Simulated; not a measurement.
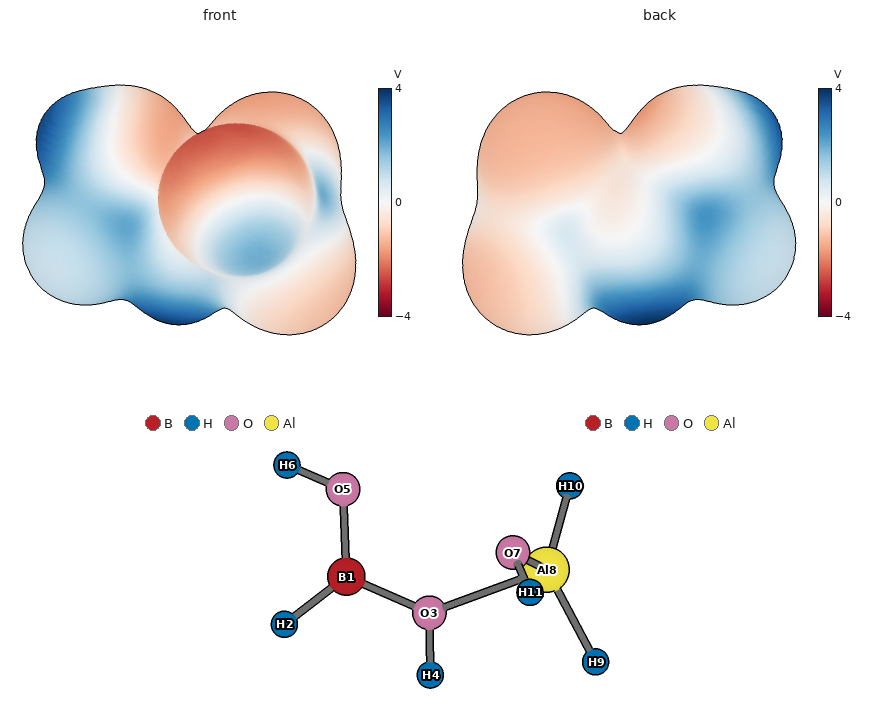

Figure 1: AlBH6O3. The electrostatic potential painted on the density surface at 0.002 e/bohr³, seen from the front and from behind; the colour scale runs from red (negative) to blue (positive). The bare structure is drawn below in the same view.

Theory: RHF/6-31G* in the program.

The calculation's input:

```
crystal:
  periodic: [false, false, false]
  atoms:
    - { symbol: B, position_ang: [-0.059243, -0.10135, -0.11319] }
    - { symbol: H, position_ang: [-0.344097, -0.99058, 0.632527] }
    - { symbol: O, position_ang: [1.179614, 0.528131, 0.003871] }
    - { symbol: H, position_ang: [1.826234, -0.007373, 0.451689] }
    - { symbol: O, position_ang: [-0.881077, 0.328836, -1.078775] }
    - { symbol: H, position_ang: [-1.769229, -0.017831, -1.018924] }
    - { symbol: O, position_ang: [-0.592896, 1.088231, 2.141531] }
    - { symbol: Al, position_ang: [0.883648, 1.89028, 1.734807] }
    - { symbol: H, position_ang: [2.220433, 1.332076, 2.384392] }
    - { symbol: H, position_ang: [0.744099, 3.405624, 1.317267] }
    - { symbol: H, position_ang: [-0.615885, 0.111656, 2.135806] }
basis:
  gaussian: { orbitals: "6-31G*" }
hamiltonian:
  xc: hf
relax:
  f_tol: 0.03
  max_steps: 50
output:
  orbitals: {}
```

Run with:

```sh
dft run input.yaml --threads 1 --pin off --max-ram 2048MiB --backend cpu --events-out ev --progress --plain --runs-dir out
```

The fields are those of the run's last geometry, not of the input's.

### Where is the surface potential most negative and most positive?

The most negative region (about −2.5 V) lies over O7, the most positive (about +3.9 V) over H4. O7 is a likely acceptor of a hydrogen bond.

Cost: the run behind this (11 atoms in its input) took 62 s of wall time on one thread of Arm Neoverse V1, with a peak memory of 0.14 GiB. The host was shared with other jobs. The program was a development build.
